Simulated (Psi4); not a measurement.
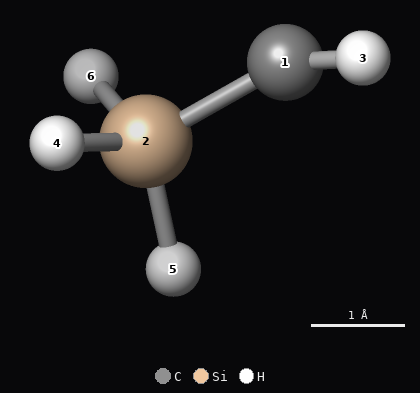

Figure 1. The structure (ball-and-stick view, seen at an oblique angle; atoms are numbered from 1 in the order of the input). Bond lengths as drawn: C–H 1.07 Å, C–Si 1.81 Å and H–Si 1.46 to 1.47 Å.

# Run report: CH4Si, single-point calculation

- system: CH4Si, SMILES [CH][SiH3]
- method: PBE/aug-cc-pVDZ, RKS (Psi4 1.11)

The run did not end well. The geometry is that of the parent species in another charge or spin state. The geometry comes from this level: GFN2-xTB.

Input file (calc.py):
```python
import psi4

psi4.set_memory('1600 MB')
psi4.set_num_threads(1)
psi4.core.set_output_file('run.log', False)

mol = psi4.geometry("""
0 1
C      0.667310    -0.852170     0.734600
Si    -0.258900     0.404300    -0.178590
H      1.137890    -1.813490     0.730980
H     -1.544120    -0.143200    -0.644620
H      0.511450     0.860970    -1.347520
H     -0.513620     1.543590     0.705170
symmetry c1
""")

psi4.set_options({
    'basis': 'aug-cc-pVDZ',
    'puream': True,
    'scf_type': 'pk',
    'dft_radial_points': 99,
    'dft_spherical_points': 590,
})

result = psi4.energy('pbe')
print(f'total energy {result:.8f} hartree = {result * 27.211386:.5f} eV')
```

Run on 1 thread of Intel Xeon @ 2.50GHz (Skylake/Cascade Lake), 16 GiB of memory available, shared host.

Run as:
```bash
python calc.py
```

What the program printed:
```
=> Loading Basis Set <=

    Name: AUG-CC-PVDZ
    Role: ORBITAL
    Keyword: BASIS

         ---------------------------------------------------------
                                   SCF
                              RKS Reference
                        1 Threads,   1525 MiB Core
         ---------------------------------------------------------

  ==> Geometry <==

    Molecular point group: c1
    Full point group: C1

    Geometry (in Angstrom), charge = 0, multiplicity = 1:

       Center              X                  Y                   Z               Mass
    ------------   -----------------  -----------------  -----------------  -----------------
         C            0.659291090724    -0.887081790627     0.660557933379    12.000000000000
         SI          -0.266918909276     0.369388209373    -0.252632066621    27.976926534650
         H            1.129871090724    -1.848401790627     0.656937933379     1.007825032230
         H           -1.552138909276    -0.178111790627    -0.718662066621     1.007825032230
         H            0.503431090724     0.826058209373    -1.421562066621     1.007825032230
         H           -0.521638909276     1.508678209373     0.631127933379     1.007825032230

  Running in c1 symmetry.

  Rotational constants: A =      2.78845  B =      0.43870  C =      0.43560 [cm^-1]
  Rotational constants: A =  83595.52247  B =  13151.77226  C =  13059.02302 [MHz]
  Nuclear repulsion =   49.989461569647325

  Charge       = 0
  Multiplicity = 1
  Electrons    = 24
  Nalpha       = 12
  Nbeta        = 12

  ==> Algorithm <==

  SCF Algorithm Type is PK.
  DIIS enabled.
  MOM disabled.
  Fractional occupation disabled.
  Guess Type is SAD.
  Energy threshold   = 1.00e-06
  Density threshold  = 1.00e-06
  Integral threshold = 1.00e-12

  ==> Primary Basis <==

  Basis Set: AUG-CC-PVDZ
    Blend: AUG-CC-PVDZ
    Number of shells: 40
    Number of basis functions: 86
    Number of Cartesian functions: 90
    Spherical Harmonics?: true
    Max angular momentum: 2

  ==> DFT Potential <==

   => LibXC <=

    Version 7.1.2

   => Composite Functional: PBE <=

    PBE GGA Exchange-Correlation Functional

    Deriv               =              1
    GGA                 =           TRUE
    Meta                =          FALSE

    Exchange Hybrid     =          FALSE
    MP2 Hybrid          =          FALSE

   => Exchange Functionals <=

    1.0000     XC_GGA_X_PBE

   => Correlation Functionals <=

    1.0000     XC_GGA_C_PBE

   => LibXC Density Thresholds  <==

    XC_GGA_C_PBE:  1.00E-12
    XC_GGA_X_PBE:  1.00E-15

   => Molecular Quadrature <=

    Radial Scheme          =       TREUTLER
    Pruning Scheme         =           NONE
    Nuclear Scheme         =       TREUTLER

    Blocking Scheme        =         OCTREE
    BS radius alpha        =              1
    Pruning alpha          =              1
    Radial Points          =             99
    Spherical Points       =            590
    Total Points           =         338921
    Total Blocks           =           2476
    Max Points             =            256
    Max Functions          =             86
    Weights Tolerance      =       1.00E-15

  ==> Integral Setup <==

  Using in-core PK algorithm.
   Calculation information:
      Number of atoms:                   6
      Number of AO shells:              40
      Number of primitives:            106
      Number of atomic orbitals:        90
      Number of basis functions:        86

      Integral cutoff                 1.00e-12
      Number of threads:                 1

  Performing in-core PK
  Using 13998822 doubles for integral storage.
  We computed 336605 shell quartets total.
  Whereas there are 336610 unique shell quartets.

  ==> DiskJK: Disk-Based J/K Matrices <==

    J tasked:                  Yes
    K tasked:                   No
    wK tasked:                  No
    Memory [MiB]:              417
    Schwarz Cutoff:          1E-12

  Cached 50.0% of DFT collocation blocks in 0.410 [GiB].

  Minimum eigenvalue in the overlap matrix is 3.0909012666E-04.
  Reciprocal condition number of the overlap matrix is 3.6915991330E-05.
    Using symmetric orthogonalization.

  ==> Pre-Iterations <==

  SCF Guess: Superposition of Atomic Densities via on-the-fly atomic UHF (no occupation information).

   -------------------------
    Irrep   Nso     Nmo
   -------------------------
     A         86      86
   -------------------------
    Total      86      86
   -------------------------

  ==> Iterations <==

                        Total Energy        Delta E     RMS |[F,P]|

   @RKS iter SAD:  -329.15111361785398   -3.29151e+02   0.00000e+00
   @RKS iter   1:  -329.40607589164227   -2.54962e-01   5.94216e-03 DIIS/ADIIS
   @RKS iter   2:  -329.10476133103543    3.01315e-01   8.82518e-03 DIIS/ADIIS
   @RKS iter   3:  -329.55676668844183   -4.52005e-01   1.48412e-03 DIIS/ADIIS
   @RKS iter   4:  -329.57954387070515   -2.27772e-02   1.40167e-03 DIIS/ADIIS
   @RKS iter   5:  -329.58969170458369   -1.01478e-02   5.16167e-04 DIIS/ADIIS
   @RKS iter   6:  -329.56333927025884    2.63524e-02   1.02998e-03 DIIS/ADIIS
   @RKS iter   7:  -329.56555926326166   -2.21999e-03   8.54696e-04 DIIS/ADIIS
   @RKS iter   8:  -329.59022639610924   -2.46671e-02   4.32450e-04 DIIS/ADIIS
   @RKS iter   9:  -329.59019809712095    2.82990e-05   4.37201e-04 DIIS/ADIIS
[... 41 lines of further cycles ...]
   @RKS iter  51:  -329.56567079076336   -7.28042e-04   8.55804e-04 DIIS/ADIIS
   @RKS iter  52:  -329.58457221758624   -1.89014e-02   1.05992e-03 DIIS/ADIIS
   @RKS iter  53:  -329.58458930355363   -1.70860e-05   1.05814e-03 DIIS/ADIIS
   @RKS iter  54:  -329.58465084048635   -6.15369e-05   1.06579e-03 DIIS/ADIIS
   @RKS iter  55:  -329.58482782932089   -1.76989e-04   1.04970e-03 DIIS/ADIIS
   @RKS iter  56:  -329.58491063678196   -8.28075e-05   1.04278e-03 DIIS/ADIIS
   @RKS iter  57:  -329.58650238265153   -1.59175e-03   8.98057e-04 DIIS/ADIIS
   @RKS iter  58:  -329.58934425255410   -2.84187e-03   5.57216e-04 DIIS/ADIIS
   @RKS iter  59:  -329.56607317945662    2.32711e-02   8.85950e-04 DIIS/ADIIS
   @RKS iter  60:  -329.56225770876358    3.81547e-03   1.13270e-03 DIIS/ADIIS
```

What the run reported:

```json
{"quantity": "outcome", "value": "stopped at the time limit"}
{"quantity": "wall time", "value": "90 s"}
{"quantity": "peak memory", "value": "0.84 GiB"}
```

The run was cut off by its time limit, so the output is incomplete.
